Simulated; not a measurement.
# Cr wire along [111], 3 atoms a period: bands by functional and under strain

Wanted: the relaxed geometry and the bands of the Cr wire along [111], 3 atoms a period.

Program: an electronic-structure code. Level of theory: DFT PBE, plane waves, PAW; relaxation of a wire's period, in the first sound run; inputs show where later runs differ. Results are calculated unless marked as measured.

### 1. Starting point

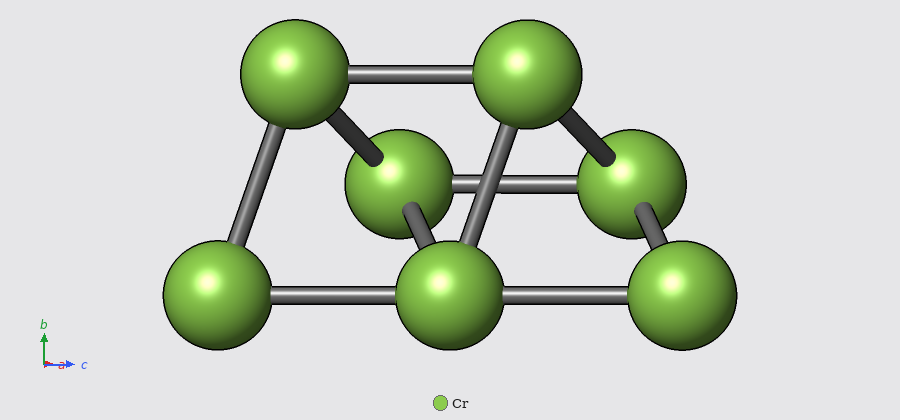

Start, viewed from the side, with the c axis across the page; chromium green. 1×1×2 cells are drawn. Some periodic images of atoms are drawn too.

The cell holds 3 atoms: 3 Cr. Its edges and angles: a = 8.815 Å, b = 9.127 Å, c = 2.468 Å, α = 90.0°, β = 90.0°, γ = 90.0°. Vacuum lies along a and b. The structure's axis is c.

### 2. Relaxing the period

Band widths follow the bond lengths, so the wire is relaxed first. The atoms and the third cell vector are free; the box across stays fixed as vacuum. Moments are seeded so that a magnetic state can form if it lies lower. A Fermi-Dirac smearing is set since the result may be a metal. The pressure printed is a third of the stress's trace over the whole box, vacuum included; only the stress along the axis is relaxed.

Input file input.yaml:

```yaml
crystal:
  lattice:
    - [8.815, 0.0, 0.0]
    - [0.0, 9.127, 0.0]
    - [0.0, 0.0, 2.4681724008]
  atoms:
    - { symbol: Cr, position: [0.385706183, 0.372521091, 0.0], spin: 4.0 }
    - { symbol: Cr, position: [0.385706183, 0.62748058, 0.333333333], spin: 4.0 }
    - { symbol: Cr, position: [0.614322669, 0.500000836, 0.666666667], spin: 4.0 }
magnetization:
  spin_polarized: true
kpoints:
  mp_grid: { grid: [1, 1, 33] }
scf:
  occupations: { method: fermi_dirac, width: 0.05 }
hamiltonian:
  xc: pbe
relax:
  cell: { fix: [a, b, alpha, beta, gamma] }
  max_steps: 60
```

The run is started by

```sh
$ dft run input.yaml --threads 8 --pin off --max-ram 16384MiB --backend cpu --events-out ev --progress --plain --runs-dir out
```

Numbers of over 12 decimals in the logs are rounded to 6 here.

The program printed:

```text
Engine: dft, aarch64-unknown-linux-gnu
Pseudopotentials: kind: paw
Pseudopotential: Cr, paw, valence charge 14, recommended cutoff 420 eV (normal), Cr.paw
Functional definition: PBE
  parameter kappa = 0.804
  parameter beta = 0.066725
  exchange = pbe_x(kappa = kappa, mu = beta*pi^2/3)
  correlation = pbe_c(beta = beta)
Crystal: 3 atoms, lattice volume = 198.576 Å³
Basis set: ecut = 420 eV, 3863 PW (Γ), exchange–correlation on 120×128×36 points (8 copies of the dense FFT grid, shifted against one another)
Bands: 33, of which v1, the nominal top of the filled ones, is band 21 counted from 1 (20 counted from 0)
Symmetry: 2 space group operations
Space group: P2 (ITA 3), of the structure as read, at distance tolerance 5.8e-5 Å
Magnetic group: BNS 3.1 (UNI 8), of the structure as read, at distance tolerance 5.8e-5 Å
k-points: 17 of 33
Non-local potential: Cr, projectors of the file, l = 0: 3, l = 1: 2, l = 2: 3, l = 3: 1
PAW form: soft (Blöchl's): semilocal exchange-correlation on the pseudo side does not see the compensation charge
PAW one-centre angular grid: Cr, 590 points (default); XC on 64 Gauss nodes
Initial density: superposition of atomic densities (neutral atoms: chi_scale 0, normalization atom)
Starting moments: Σ|m| = 12 μB on 3 of 3 sites
Initial wavefunctions: pseudopotential atomic-orbital guess
Functional: x = pbe(κ = 0.804, μ = 0.219515), c = pbe(β = 0.066725)
SCF iter   1: F=—  HF=-10125.887310 eV  |F-HF|=—  |Δ(HF+E_count)|=         —  Δρ=3.60e-2 (↑3.60e-2 ↓2.16e-2)  dr2=7.86e0  dr2_m=7.00e-1  M=10.284 μB ∫|m|=10.285 μB  β_m=0.30  ethr=3.10e-3  ⟨swp⟩=8.1  Hψ=5181  notcnv=0
Mixer restart at iter 1: flushing history
preconditioner: auto → LDOS  [metal: Δε(μ)=0.026 eV  Ē_g=4.936 eV  σ=0.050 eV  W_gap=0.13  n_scr=26 (ndim 8)  ℏωp=11.2 eV  f_vac=0.579  D(μ)=7.18/eV (n_scr^D=46)]
spin=Collinear: LDOS preconditioning applied to the charge; magnetization (m = ρ↑ − ρ↓) channel mixes plain (no charge-response kernel on spin).
SCF iter   2: F=—  HF=-10124.123577 eV  |F-HF|=—  |Δ(HF+E_count)|=    1.76e0  Δρ=1.61e-2 (↑1.61e-2 ↓1.38e-2)  dr2=1.42e0  dr2_m=2.35e-1  M=10.542 μB ∫|m|=10.542 μB  β_m=0.40  ethr=3.10e-3  ⟨swp⟩=3.1  Hψ=2519  notcnv=0  defer=60
SCF iter   3: F=—  HF=-10124.103707 eV  |F-HF|=—  |Δ(HF+E_count)|=   1.99e-2  Δρ=9.71e-3 (↑9.71e-3 ↓8.52e-3)  dr2=1.17e-1  dr2_m=1.22e-1  M=10.323 μB ∫|m|=10.330 μB  β_m=0.67  ethr=3.10e-3  ⟨swp⟩=2.0  Hψ=1895  notcnv=0  defer=60
SCF iter   4: F=—  HF=-10127.356038 eV  |F-HF|=—  |Δ(HF+E_count)|=         —  Δρ=7.54e-2 (↑7.54e-2 ↓6.35e-2)  dr2=6.24e-1  dr2_m=8.62e0  M=4.532 μB ∫|m|=4.677 μB  β_m=1.00  ethr=2.78e-4  ⟨swp⟩=3.3  Hψ=2216  notcnv=0  defer=62  κ⁻¹=5.0e-3(r=2)
SCF iter   5: F=—  HF=-10126.072760 eV  |F-HF|=—  |Δ(HF+E_count)|=    1.28e0  Δρ=3.52e-2 (↑3.52e-2 ↓1.28e-2)  dr2=2.24e0  dr2_m=7.43e-1  M=4.243 μB ∫|m|=4.325 μB  β_m=0.67  ethr=1.19e-4  ⟨swp⟩=3.2  Hψ=2893  notcnv=0  defer=62
SCF iter   6: F=—  HF=-10125.216750 eV  |F-HF|=—  |Δ(HF+E_count)|=   8.56e-1  Δρ=9.33e-3 (↑8.53e-3 ↓9.33e-3)  dr2=1.29e-2  dr2_m=1.40e-1  M=4.393 μB ∫|m|=4.475 μB  β_m=0.84  ethr=1.19e-4  ⟨swp⟩=3.3  Hψ=3016  notcnv=0  defer=69
SCF iter   7: F=—  HF=-10125.243309 eV  |F-HF|=—  |Δ(HF+E_count)|=   2.66e-2  Δρ=5.65e-3 (↑5.65e-3 ↓1.44e-3)  dr2=5.60e-2  dr2_m=1.42e-2  M=4.236 μB ∫|m|=4.329 μB  β_m=0.87  ethr=3.06e-5  ⟨swp⟩=2.1  Hψ=2406  notcnv=0  defer=62
SCF iter   8: F=—  HF=-10125.227640 eV  |F-HF|=—  |Δ(HF+E_count)|=   1.57e-2  Δρ=2.00e-3 (↑2.00e-3 ↓9.99e-4)  dr2=7.37e-3  dr2_m=3.35e-3  M=4.259 μB ∫|m|=4.354 μB  β_m=0.71  ethr=3.06e-5  ⟨swp⟩=2.0  Hψ=2182  notcnv=0  defer=62
SCF iter   9: F=—  HF=-10125.225197 eV  |F-HF|=—  |Δ(HF+E_count)|=   2.44e-3  Δρ=3.11e-4 (↑3.11e-4 ↓1.69e-4)  dr2=1.04e-4  dr2_m=8.55e-5  M=4.261 μB ∫|m|=4.355 μB  β_m=0.85  ethr=1.75e-5  ⟨swp⟩=2.0  Hψ=1746  notcnv=0  defer=62
SCF iter  10: F=—  HF=-10125.225234 eV  |F-HF|=—  |Δ(HF+E_count)|=   3.66e-5  Δρ=1.81e-4 (↑1.81e-4 ↓1.37e-4)  dr2=1.99e-5  dr2_m=4.39e-5  M=4.257 μB ∫|m|=4.351 μB  β_m=0.91  ethr=2.49e-7  ⟨swp⟩=2.6  Hψ=1895  notcnv=0  defer=62
SCF iter  11: F=—  HF=-10125.225233 eV  |F-HF|=—  |Δ(HF+E_count)|=   7.45e-7  Δρ=1.01e-4 (↑7.84e-5 ↓1.01e-4)  dr2=2.85e-6  dr2_m=1.43e-5  M=4.257 μB ∫|m|=4.350 μB  β_m=0.96  ethr=4.75e-8  ⟨swp⟩=2.8  Hψ=1957  notcnv=0  defer=62
SCF iter  12: F=—  HF=-10125.225249 eV  |F-HF|=—  |Δ(HF+E_count)|=   1.61e-5  Δρ=2.08e-4 (↑2.08e-4 ↓1.17e-4)  dr2=2.15e-5  dr2_m=4.67e-5  M=4.256 μB ∫|m|=4.349 μB  β_m=0.98  ethr=6.79e-9  ⟨swp⟩=2.3  Hψ=1941  notcnv=0  defer=62  recentre
SCF iter  13: F=-10125.225222 eV  HF=-10125.225246 eV  |F-HF|=2.35e-5  |Δ(HF+E_count)|=   3.72e-6  Δρ=8.07e-5 (↑4.28e-5 ↓8.07e-5)  dr2=2.45e-5  dr2_m=1.53e-6  M=4.256 μB ∫|m|=4.349 μB  β_m=0.98  ethr=6.79e-9  ⟨swp⟩=3.1  Hψ=2107  notcnv=0  defer=62
SCF iter  14: F=-10125.225245 eV  HF=-10125.225280 eV  |F-HF|=3.53e-5  |Δ(HF+E_count)|=   3.43e-5  Δρ=2.16e-4 (↑2.16e-4 ↓1.25e-4)  dr2=3.26e-5  dr2_m=5.03e-5  M=4.255 μB ∫|m|=4.348 μB  β_m=0.99  ethr=6.79e-9  ⟨swp⟩=3.0  Hψ=2197  notcnv=0  defer=62
SCF iter  15: F=-10125.225282 eV  HF=-10125.225315 eV  |F-HF|=3.35e-5  |Δ(HF+E_count)|=   3.56e-5  Δρ=2.15e-4 (↑2.15e-4 ↓1.21e-4)  dr2=2.91e-5  dr2_m=4.90e-5  M=4.253 μB ∫|m|=4.347 μB  β_m=0.38  ethr=6.79e-9  ⟨swp⟩=3.0  Hψ=2207  notcnv=0  defer=62
SCF iter  16: F=-10125.225344 eV  HF=-10125.225344 eV  |F-HF|=7.08e-8  |Δ(HF+E_count)|=   2.84e-5  Δρ=5.15e-5 (↑5.15e-5 ↓4.20e-5)  dr2=2.51e-6  dr2_m=3.42e-6  M=4.249 μB ∫|m|=4.345 μB  β_m=0.77  ethr=6.79e-9  ⟨swp⟩=3.7  Hψ=2442  notcnv=0  defer=62
SCF iter  17: F=-10125.225345 eV  HF=-10125.225345 eV  |F-HF|=6.87e-7  |Δ(HF+E_count)|=   1.48e-6  Δρ=5.69e-5 (↑5.69e-5 ↓4.72e-5)  dr2=1.30e-6  dr2_m=4.59e-6  M=4.250 μB ∫|m|=4.346 μB  β_m=0.89  ethr=5.98e-9  ⟨swp⟩=2.0  Hψ=1829  notcnv=0  defer=62
SCF iter  18: F=-10125.225352 eV  HF=-10125.225353 eV  |F-HF|=6.80e-7  |Δ(HF+E_count)|=   7.35e-6  Δρ=3.39e-5 (↑3.39e-5 ↓2.60e-5)  dr2=5.21e-7  dr2_m=1.50e-6  M=4.248 μB ∫|m|=4.345 μB  β_m=0.92  ethr=3.09e-9  ⟨swp⟩=3.0  Hψ=2192  notcnv=0  defer=62
SCF iter  19: F=-10125.225350 eV  HF=-10125.225352 eV  |F-HF|=1.29e-6  |Δ(HF+E_count)|=   9.79e-7  Δρ=6.31e-5 (↑6.31e-5 ↓5.54e-5)  dr2=6.28e-7  dr2_m=6.30e-6  M=4.245 μB ∫|m|=4.344 μB  β_m=0.85  ethr=1.24e-9  ⟨swp⟩=4.1  Hψ=2651  notcnv=0  defer=62  recentre
SCF iter  20: F=-10125.225354 eV  HF=-10125.225354 eV  |F-HF|=7.24e-8  |Δ(HF+E_count)|=   2.80e-6  Δρ=1.00e-5 (↑1.00e-5 ↓7.88e-6)  dr2=7.26e-8  dr2_m=1.26e-7  M=4.247 μB ∫|m|=4.345 μB  β_m=0.92  ethr=1.24e-9  ⟨swp⟩=3.8  Hψ=2421  notcnv=0  defer=62
[...]
Initial wavefunctions: pseudopotential atomic-orbital guess (no wavefunctions were taken with the density)
iter 1 solved again at ethr=2.51e-6 eV; its pass at ethr=3.10e-3 eV (dr2=1.06e-3 eV) is discarded
SCF iter   1: F=—  HF=-10126.293601 eV  |F-HF|=—  |Δ(HF+E_count)|=         —  Δρ=7.16e-5 (↑7.16e-5 ↓6.76e-5)  dr2=7.75e-6  dr2_m=3.89e-7  M=0.797 μB ∫|m|=4.764 μB  β_m=0.65  ethr=2.51e-6  ⟨swp⟩=3.0  Hψ=7801  notcnv=0
eigensolver tolerance schedule: the retry pair's looser diagonalisation over-reported the residual by 135.20 of it (diagonalisation noise at 0.12 of the residual, at the tolerance the schedule requests for it); recorded, not acted on — ethr = c·dr2/N_el stays at c = 1.0e-1
preconditioner: auto → LDOS  [metal: Δε(μ)=0.015 eV  Ē_g=4.292 eV  σ=0.050 eV  W_gap=0.07  n_scr=12 (ndim 8)  ℏωp=11.1 eV  f_vac=0.633  D(μ)=3.01/eV (n_scr^D=20)]
spin=Collinear: LDOS preconditioning applied to the charge; magnetization (m = ρ↑ − ρ↓) channel mixes plain (no charge-response kernel on spin).
SCF iter   2: F=—  HF=-10126.296532 eV  |F-HF|=—  |Δ(HF+E_count)|=   2.93e-3  Δρ=2.68e-5 (↑2.68e-5 ↓2.40e-5)  dr2=3.07e-6  dr2_m=7.40e-8  M=0.797 μB ∫|m|=4.763 μB  β_m=0.39  ethr=1.84e-8  ⟨swp⟩=3.1  Hψ=2116  notcnv=0
SCF iter   3: F=—  HF=-10126.296580 eV  |F-HF|=—  |Δ(HF+E_count)|=   4.78e-5  Δρ=2.42e-5 (↑2.42e-5 ↓2.28e-5)  dr2=6.01e-7  dr2_m=4.35e-8  M=0.797 μB ∫|m|=4.763 μB  β_m=0.65  ethr=7.30e-9  ⟨swp⟩=1.8  Hψ=1273  notcnv=0
SCF iter   4: F=—  HF=-10126.297125 eV  |F-HF|=—  |Δ(HF+E_count)|=   5.45e-4  Δρ=8.86e-6 (↑8.86e-6 ↓8.21e-6)  dr2=4.38e-7  dr2_m=8.89e-9  M=0.797 μB ∫|m|=4.764 μB  β_m=0.75  ethr=1.43e-9  ⟨swp⟩=3.4  Hψ=2174  notcnv=0
SCF iter   5: F=—  HF=-10126.297228 eV  |F-HF|=—  |Δ(HF+E_count)|=   1.03e-4  Δρ=3.19e-6 (↑3.19e-6 ↓2.84e-6)  dr2=5.21e-8  dr2_m=4.59e-9  M=0.797 μB ∫|m|=4.764 μB  β_m=0.82  ethr=1.04e-9  ⟨swp⟩=2.9  Hψ=2065  notcnv=0
SCF iter   6: F=—  HF=-10126.297248 eV  |F-HF|=—  |Δ(HF+E_count)|=   2.02e-5  Δρ=1.10e-6 (↑9.28e-7 ↓1.10e-6)  dr2=4.70e-9  dr2_m=6.87e-10  M=0.797 μB ∫|m|=4.764 μB  β_m=0.79  ethr=1.24e-10  ⟨swp⟩=2.9  Hψ=1695  notcnv=0
SCF iter   7: F=—  HF=-10126.297249 eV  |F-HF|=—  |Δ(HF+E_count)|=   7.73e-7  Δρ=1.21e-6 (↑1.21e-6 ↓8.70e-7)  dr2=1.21e-9  dr2_m=1.70e-9  M=0.797 μB ∫|m|=4.764 μB  β_m=0.85  ethr=1.12e-11  ⟨swp⟩=2.8  Hψ=2054  notcnv=0
SCF iter   8: F=—  HF=-10126.297250 eV  |F-HF|=—  |Δ(HF+E_count)|=   9.06e-7  Δρ=8.80e-7 (↑8.80e-7 ↓5.40e-7)  dr2=6.27e-9  dr2_m=6.26e-10  M=0.797 μB ∫|m|=4.764 μB  β_m=0.85  ethr=2.89e-12  ⟨swp⟩=4.8  Hψ=2922  notcnv=0
SCF iter   9: F=—  HF=-10126.297250 eV  |F-HF|=—  |Δ(HF+E_count)|=   5.91e-8  Δρ=6.52e-7 (↑6.52e-7 ↓4.24e-7)  dr2=3.46e-9  dr2_m=3.47e-10  M=0.797 μB ∫|m|=4.764 μB  β_m=0.93  ethr=2.89e-12  ⟨swp⟩=2.8  Hψ=1640  notcnv=0
SCF iter  10: F=—  HF=-10126.297250 eV  |F-HF|=—  |Δ(HF+E_count)|=   3.45e-8  Δρ=3.28e-7 (↑3.28e-7 ↓2.66e-7)  dr2=1.43e-9  dr2_m=9.30e-11  M=0.797 μB ∫|m|=4.764 μB  β_m=0.89  ethr=2.89e-12  ⟨swp⟩=2.8  Hψ=1660  notcnv=0
SCF iter  11: F=—  HF=-10126.297250 eV  |F-HF|=—  |Δ(HF+E_count)|=   1.94e-8  Δρ=1.20e-7 (↑1.20e-7 ↓8.09e-8)  dr2=1.79e-10  dr2_m=7.67e-12  M=0.797 μB ∫|m|=4.764 μB  β_m=0.89  ethr=2.89e-12  ⟨swp⟩=2.8  Hψ=1646  notcnv=0
SCF iter  12: F=—  HF=-10126.297250 eV  |F-HF|=—  |Δ(HF+E_count)|=   2.45e-9  Δρ=4.43e-8 (↑4.36e-8 ↓4.43e-8)  dr2=7.89e-12  dr2_m=2.62e-12  M=0.797 μB ∫|m|=4.764 μB  β_m=0.89  ethr=1.00e-12  ⟨swp⟩=2.8  Hψ=1625  notcnv=0
SCF iter  13: F=—  HF=-10126.297250 eV  |F-HF|=—  |Δ(HF+E_count)|=  3.64e-12  Δρ=6.81e-8 (↑6.81e-8 ↓5.48e-8)  dr2=7.41e-11  dr2_m=5.32e-13  M=0.797 μB ∫|m|=4.764 μB  β_m=0.78  ethr=1.00e-12  ⟨swp⟩=2.1  Hψ=1411  notcnv=0
SCF iter  14: F=-10126.297250 eV  HF=-10126.297250 eV  |F-HF|=4.00e-11  |Δ(HF+E_count)|=  1.84e-10  Δρ=2.14e-8 (↑2.14e-8 ↓2.03e-8)  dr2=1.08e-11  dr2_m=1.15e-13  M=0.797 μB ∫|m|=4.764 μB  ethr=1.00e-12  ⟨swp⟩=4.2  Hψ=3870  notcnv=0
the starting moments were not kept: 2 of 3 ended reversed and 1 kept their direction, counting a site from 0.1 μB. The largest reversed, site 0 (counted from 0, in the order of the report's site_moments_mub), started with +4.0 μB and closes at -6.6e-1 μB in its sphere. The net magnetisation is 7.9e-1 μB in size, at most 0.1 of the 12 μB that the starting moments add up to as vectors.
SCF 11 converged in 14 iterations: F = -10126.297250 eV  dr2 = 1.08e-11
relax step  11: F+E_penalty+E_count = -10126.29724982 eV  Δ(F+E_penalty+E_count) = -2.049e-4 eV  max|allowed force component| = 7.868e-3 eV/Å  Δτ_max = 0.0000 Å  P = +0.057 GPa  Ω = 201.130 Å³  fix = [a, b, alpha, beta, gamma]  reactions: a +0.062, b +0.075 GPa; alpha -0.025 GPa/rad  stress off target by 3.22e-2 GPa on what of the cell is left free  SCF on the basis re-selected at this cell (its energy is not comparable with the rows above)  (14 SCF iters)
basis re-selected at this cell: Δ(F+E_penalty+E_count) = -2.049e-4 eV, ΔP = +0.005 GPa vs the last step (what re-selecting the basis moved, of the pressure what is left beyond the Pulay correction that the steps carried, after the strain that the cell walked since its last selection, with what the two solves' SCF thresholds leave and, on support functions, any second-order correction that the steps lacked; it is no m [...]
an SCF from ferrimagnetic starting moments (4.00, -4.00, 4.00 Bohr magnetons, atom by atom) was not made, so that it is not known whether that order lies lower: the deck asks for what bars it, or types moments that do (magnetization.spin_polarized, in the input reference, names some of the keys), or the run goes by scf.lower_state_search: light, the default, which as a rule tries one only behind a close that has lost [...]
SCF converged after 14 iterations
Magnetization: 0.7970 μB (21.3985 up, 20.6015 down)
Absolute magnetization: 4.7608 μB (∫|ρ↑−ρ↓|, with the PAW one-centre terms)
Spin contamination: 1.5877 ħ² per cell (⟨S²⟩ above its minimum at these occupations)
Per-site moments (μB) at R_I (Å): [(-0.656962, 0.809165), (-0.656962, 0.809165), (2.120438, 0.958224)]
Free energy (F): -10126.297250 eV
Harris-Foulkes:  -10126.297250 eV  (|F-HF|=4.00e-11)
Internal energy: -10126.272198 eV  (E = F + TS)
E sigma→0 (E₀):  -10126.284724 eV
Entropy (-TS):   -0.025051 eV (-8.350 meV/atom)
Fermi energy:    0.293446 eV
--- Per-component energies (eV) ---
  E_band       = -1216.109824
  E_kinetic    = 1031.638659
  E_local      = -15996.977880  (includes V_loc(G=0)·N_el)
  E_nonlocal   = 252.131793
  E_hartree    = 7381.297130
  E_xc         = -412.860860
  E_vxc        = -525.997553  (∫ρ·V_xc dr)
  E_paw        = -3597.363993  (= ΣΔE_a)
  E_vpaw       = -739.500066  (= ΣTr[D̂ρ^β])
  E_aug_tail   = 0.001087  (compensation charges beyond the density's cutoff)
  E_ewald      = 1215.861866
  E_smearing   = -0.025051  (= −TS)
  E_closure    = -0.000000  (closes the sum)
  Σ components = -10126.297250   (vs F -10126.297250, Δ=0.00e0)
--- Forces (eV/Å), atoms counted from 1 ---
  atom   1  Cr    -0.00034984    -0.00111143    -0.00786765
  atom   2  Cr    -0.00034984     0.00111143     0.00786765
  atom   3  Cr     0.00069001    -0.00000000    -0.00000000
  max |Σ_I F_I| component: 9.66e-6 eV/Å
--- Stress (GPa, compression-positive) ---
        0.061853      -0.000000      -0.000000
       -0.000000       0.075494       0.025250
       -0.000000       0.025250       0.032159
  P = ⅓ Tr σ = 0.0565 GPa (0.565 kbar)
--- Relaxed structure (10 steps of the walk, 10 accepted, 1 SCFs on fresh bases) ---
  F+E_penalty+E_count = -10126.29724982 eV   max|allowed force component| = 7.868e-3 eV/Å   (the final SCF, on the basis selected at the relaxed cell)
  cell:  # Å, volume = 201.1296 Å³
    - [8.815, 0, 0]
    - [0, 9.127, 0]
    - [0, 0, 2.499917]
  atoms:
    - { symbol: Cr, position: [0.389294, 0.398664, 0.036090] }
    - { symbol: Cr, position: [0.389294, 0.601336, 0.297243] }
    - { symbol: Cr, position: [0.607147, 0.500000, 0.666667] }
```

Run time: 46 s. Hardware: 8 threads of Arm Neoverse V2, shared host; peak memory 0.7 GiB; 5.7 min of CPU time.

Relaxation path:

```csv
step,energy less that of the first step (eV),largest force component (eV/Å),pressure (GPa),volume (Å³)
1,0.0000,2.3554,-4.69,198.58
2,-0.8199,0.9994,-1.57,190.69
3,-0.8662,0.8464,1.63,188.45
4,-0.9134,0.0872,0.09,190.09
5,-0.9804,0.5007,0.68,191.38
6,-1.0074,0.2758,0.39,193.06
7,-1.0651,0.2837,-0.28,201.17
8,-1.0701,0.1339,-0.09,200.49
9,-1.0716,0.0524,0.09,201.15
10,-1.0717,0.0079,0.05,201.13
11*,-1.0719,0.0079,0.06,201.13
```

Relaxation steps marked * repeat the geometry before them on a plane-wave basis chosen anew for their cell, so energy and pressure can jump there.

Forces are held to the 2 operations that the run works with; a distortion that breaks them can't arise in this run.

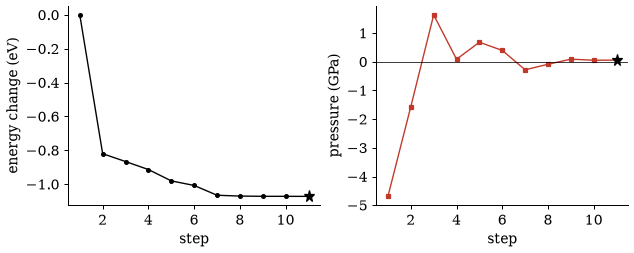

Energy and pressure along the relaxation. Stars mark steps on a basis chosen anew.

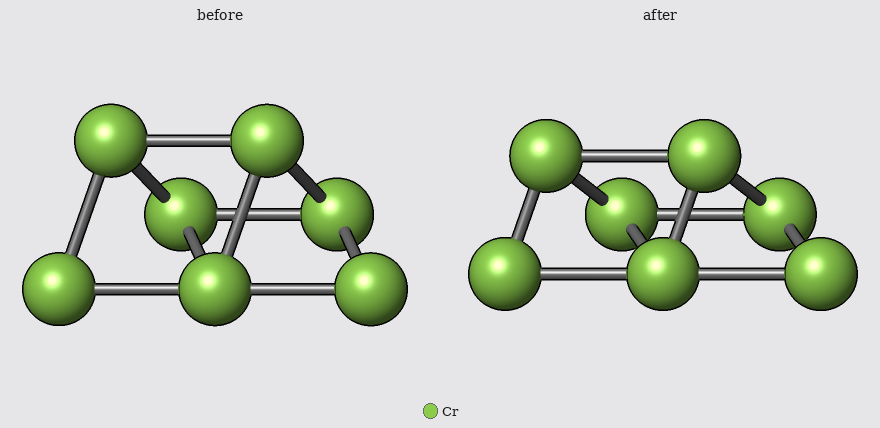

The structure before and after the relaxation, drawn at the same scale.

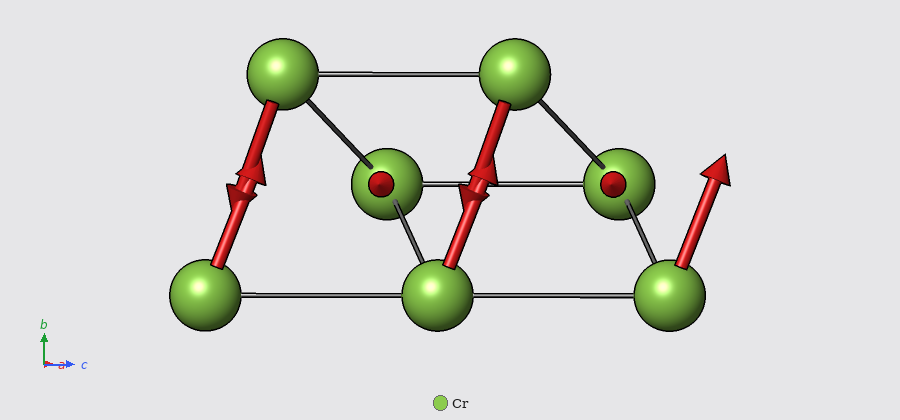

Displacements in the relaxation, exaggerated, measured against the changing cell; the longest in the cell stands for 0.26 Å. 1×1×2 cells are drawn. Some periodic images of atoms are drawn too.

```csv
cell as run,before,after,change
c (Å),2.468,2.500,+1.3 %
```

The atoms that moved most (Å, along periodic axes as changes of fractional coordinates times the final cell, across vacuum about the mean position):

```csv
atom,dx,dy,dz,length
Cr1,0.032,0.239,0.090,0.257
Cr2,0.032,-0.239,-0.090,0.257
Cr3,-0.063,0.000,0.000,0.063
```

The relaxed structure:

```
Cr
1.0
     8.81500    0.00000    0.00000
     0.00000    9.12700    0.00000
     0.00000    0.00000    2.49992
Cr
3
Cartesian
  3.4316 3.6386 0.0902
  3.4316 5.4884 0.7431
  5.3520 4.5635 1.6666
```

This step gave:

```yaml
energy_at_zero_smearing: -10126.2847 eV
total_moment: 0.7970 μB
absolute_moment: 4.761 μB
cell_length_along_the_wire: 2.500 Å
```

[end of part 1 of 4]

[Logs are printed without paths, hosts, clocks, repeated set-up lines and the standing remarks that a program may print on its own settings, such as how far it seeks lower states.]

[Hosts, paths, dates, database ids (printed as entryN), source tags and the programs' standing remarks are cut or masked in the printed files.]
